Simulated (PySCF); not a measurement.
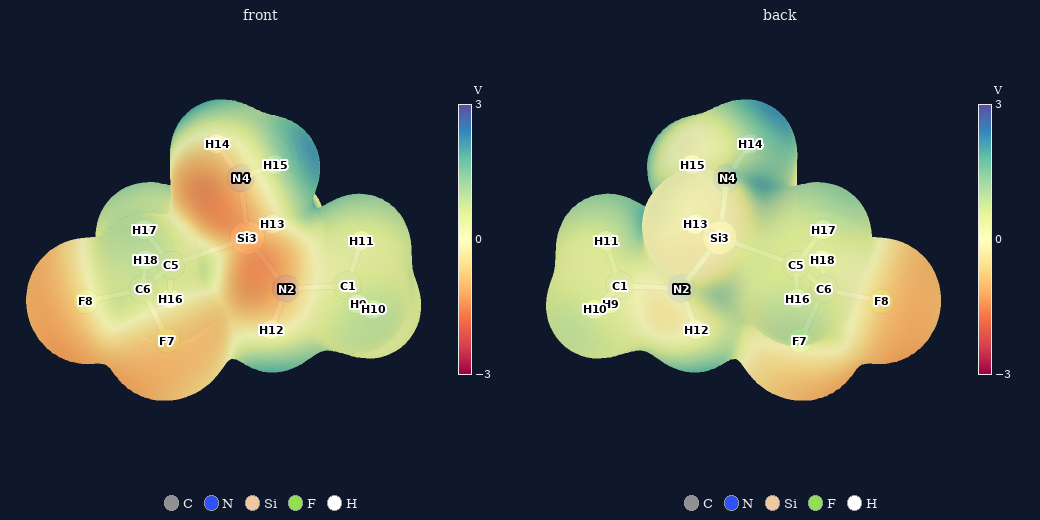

C₃H₁₀F₂N₂Si. The electrostatic potential painted on the density surface at 0.004 e/bohr³, seen from the front and from behind; red is negative and blue positive.

Geometry: GFN2-xTB.

The calculation used PySCF, PBE0/pcSseg-1, SCF density, gas phase, non-relativistic.

```csv
atom,x (Å),y (Å),z (Å)
C,2.3945,-1.1242,0.1389
N,0.9785,-0.8775,0.0188
Si,0.2949,0.5882,-0.5342
N,0.4685,1.7337,0.7463
C,-1.5773,0.3661,-0.7789
C,-2.2469,-0.2927,0.3910
F,-1.9136,-1.6094,0.4780
F,-3.6068,-0.2813,0.2634
H,2.5937,-1.7639,1.0009
H,2.8106,-1.6067,-0.7517
H,2.9105,-0.1781,0.2820
H,0.4551,-1.7319,-0.0855
H,0.8395,1.0452,-1.8295
H,0.0823,2.6580,0.6414
H,1.3486,1.7862,1.2332
H,-1.7945,-0.2189,-1.6704
H,-2.0389,1.3412,-0.9122
H,-2.0076,0.1724,1.3570
```

Where is the surface potential most negative and most positive?

Answer. The most negative region (about −1.5 V) lies over N2 and N4, the most positive (about +2.2 V) over Si3, H14 and H15.

What dipole moment does the calculation give?

Answer. Its dipole moment is 3.16 D.

Cost: the PBE0/pcSseg-1 NMR shielding run behind this (18 atoms in its input) took 61 s on one thread of Arm Neoverse N1, with a peak memory of 0.85 GiB. The host was shared with other jobs, which can slow a run.
